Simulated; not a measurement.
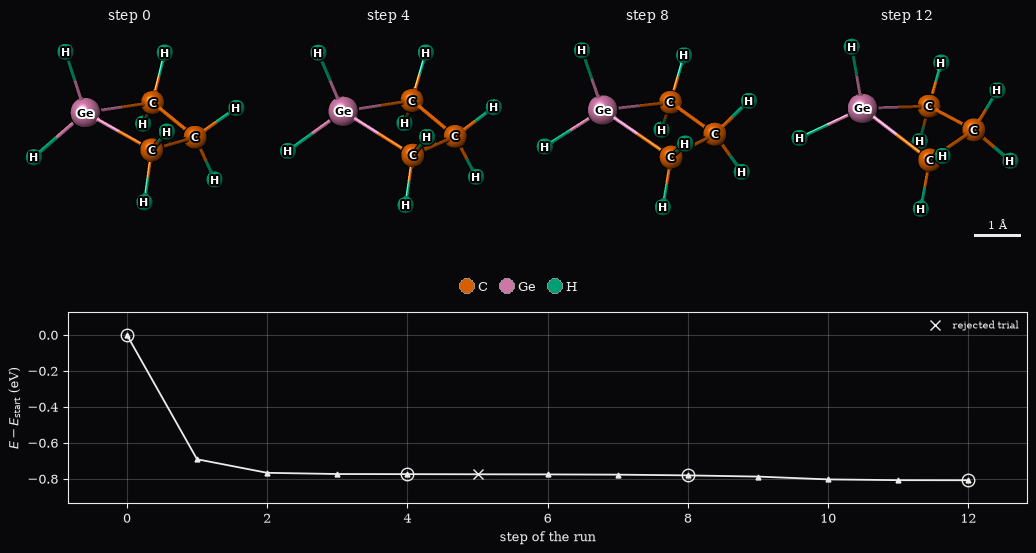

Frames of a relaxation of C3H8Ge (coarse preliminary run), marked on the history of the run. The picture is a ball-and-stick view, seen from a free direction.

The start comes from a force field.

These are results of an electronic-structure code, RKS PBE-D4/def2-SVP, not measurements. Settings: force threshold 0.03 eV/Å; at most 200 steps.

**What happens along the run?**

The largest move after the best rigid fit is that of an H atom, 0.62 Å. Largest moves by element: H 0.62 Å, C 0.22 Å, Ge 0.09 Å. Among the contacts that change: C–Ge 1.843 → 1.997 Å, C–Ge 1.917 → 1.997 Å, C–C 1.481 → 1.557 Å, C–C 1.502 → 1.557 Å. Among the angles between lasting bonds that change: Ge–C–H 111.0° → 120.5°, H–Ge–H 118.7° → 109.5°, C–C–Ge 95.6° → 88.1°. Among other motions, torsion angles change about C–C by about 30°, C–C by about 30°, C–Ge by about 20°. The energy falls by 0.807 eV in 11 accepted moves (12 points after the start). Largest force component: 3.8 eV/Å at the start, 0.01 eV/Å at the end. The line search rejected the trial step at point 5 of the run, counted from 0. The forces were under the threshold at step 4 (counted from 0), but the run went on from there. Cost: 19 s on 4 threads of Arm Neoverse V1, on a shared host. From step 0 to 4: an H atom moves most (0.19 Å), energy −0.773 eV. From step 4 to 8: H atoms move most (0.19 Å), energy −0.007 eV. From step 8 to 12: H atoms move most (0.35 Å), energy −0.027 eV.

```json
{"step": "0", "E − E(0), eV": "0.0000", "largest force component, eV/Å": "3.7800", "note": ""}
{"step": "1", "E − E(0), eV": "-0.6905", "largest force component, eV/Å": "1.2885", "note": ""}
{"step": "2", "E − E(0), eV": "-0.7658", "largest force component, eV/Å": "0.3106", "note": ""}
{"step": "3", "E − E(0), eV": "-0.7726", "largest force component, eV/Å": "0.0384", "note": ""}
{"step": "4", "E − E(0), eV": "-0.7733", "largest force component, eV/Å": "0.0143", "note": ""}
{"step": "5", "E − E(0), eV": "-0.7731", "largest force component, eV/Å": "0.1692", "note": "rejected"}
{"step": "6", "E − E(0), eV": "-0.7747", "largest force component, eV/Å": "0.0493", "note": ""}
{"step": "7", "E − E(0), eV": "-0.7761", "largest force component, eV/Å": "0.1747", "note": ""}
{"step": "8", "E − E(0), eV": "-0.7801", "largest force component, eV/Å": "0.1606", "note": ""}
{"step": "9", "E − E(0), eV": "-0.7868", "largest force component, eV/Å": "0.3948", "note": ""}
{"step": "10", "E − E(0), eV": "-0.8025", "largest force component, eV/Å": "0.1649", "note": ""}
{"step": "11", "E − E(0), eV": "-0.8067", "largest force component, eV/Å": "0.0415", "note": ""}
{"step": "12", "E − E(0), eV": "-0.8071", "largest force component, eV/Å": "0.0100", "note": ""}
```
